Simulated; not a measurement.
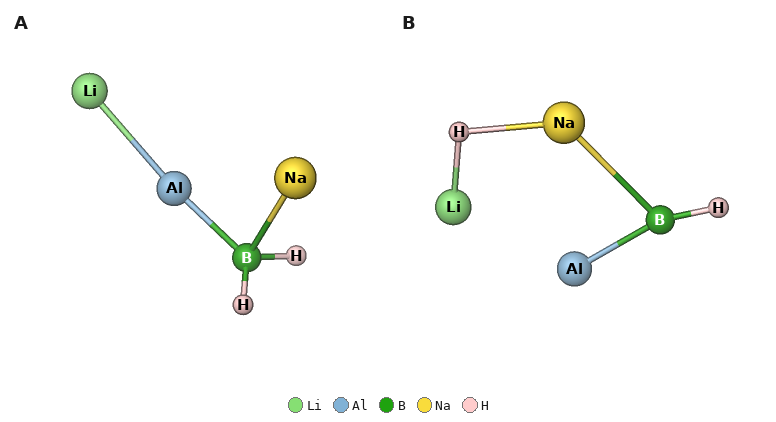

2 stationary structures of one formula. Geometries: PBE0-D4/def2-TZVP. Electronic energies: ωB97M-V/def2-TZVPP, without zero-point energy. No frequency run is at hand to confirm each as a minimum.

**Which is lowest in energy, and by how much?**

A is lowest (Cs); B lies 1.320 eV above it (Cs).

Give E(B) − E(A) in eV at these levels too: PBE-D4/def2-TZVPP; PBE0-D4/def2-TZVP; r2SCAN-D4/def2-TZVPP; B3LYP-D4/def2-TZVPP; PBE0-D4/def2-TZVPP; RHF-CCSD(T) (frozen core)/def2-TZVPP; ωB97M-V/def2-TZVPP.

```json
{"level": "PBE-D4/def2-TZVPP", "E(B) − E(A) (eV)": "+1.680"}
{"level": "PBE0-D4/def2-TZVP", "E(B) − E(A) (eV)": "+1.603"}
{"level": "r2SCAN-D4/def2-TZVPP", "E(B) − E(A) (eV)": "+1.613"}
{"level": "B3LYP-D4/def2-TZVPP", "E(B) − E(A) (eV)": "+1.391"}
{"level": "PBE0-D4/def2-TZVPP", "E(B) − E(A) (eV)": "+1.591"}
{"level": "RHF-CCSD(T) (frozen core)/def2-TZVPP", "E(B) − E(A) (eV)": "+1.386"}
{"level": "ωB97M-V/def2-TZVPP", "E(B) − E(A) (eV)": "+1.320"}
```

Run times: 14 timed runs behind this (inputs of 6 atoms) took 2.3 to 28 s of wall time each (median 5.8 s), on 2 threads of Arm Neoverse V1. The hosts were shared, and the program was a development build.
